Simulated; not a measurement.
# Bands of ZrSeS along high-symmetry lines

A single layer of ZrSeS with a hexagonal cell, 3.0 Å from its lowest to its highest nuclei; a = 3.707 Å in the plane. The plot shows bands taken from a PBE calculation by the program (a plane-wave cutoff of 420 eV and 6 × 6 × 1 k-points). Dots are the computed points. Zero is the top of the valence band.

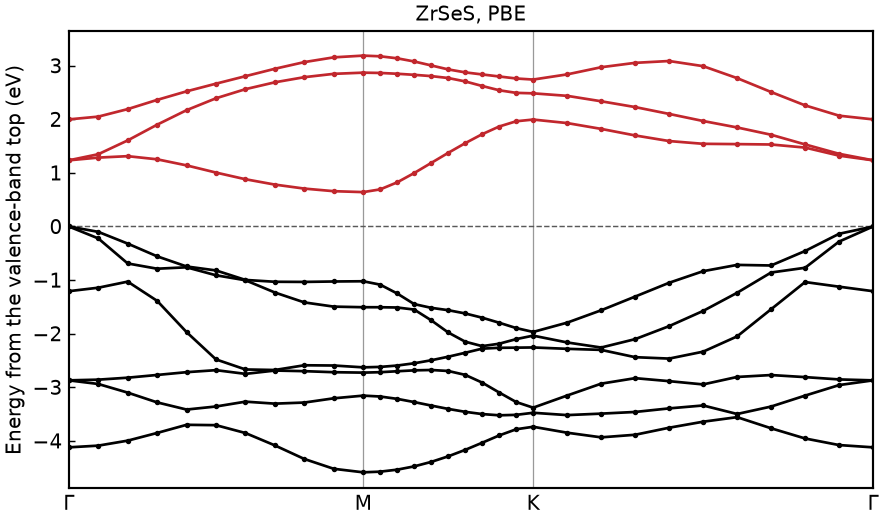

On the lines shown, the highest filled state is at Γ, the lowest empty one at M. That makes an indirect gap of 0.64 eV. Vertical transitions start at 1.23 eV, at Γ. The uppermost set of filled bands, six in number, spans 4.6 eV on these lines. PBE as a rule gives too small a gap, so the measured one is probably larger. The run leaves out spin–orbit coupling, which splits some of these bands by up to a few tenths of an eV.

Run time: 8.3 s on 4 threads of Arm Neoverse N1, shared host (SCF and bands, PBE, ZrSeS, 3 atoms, k-mesh 6×6×1, cutoff 420 eV).
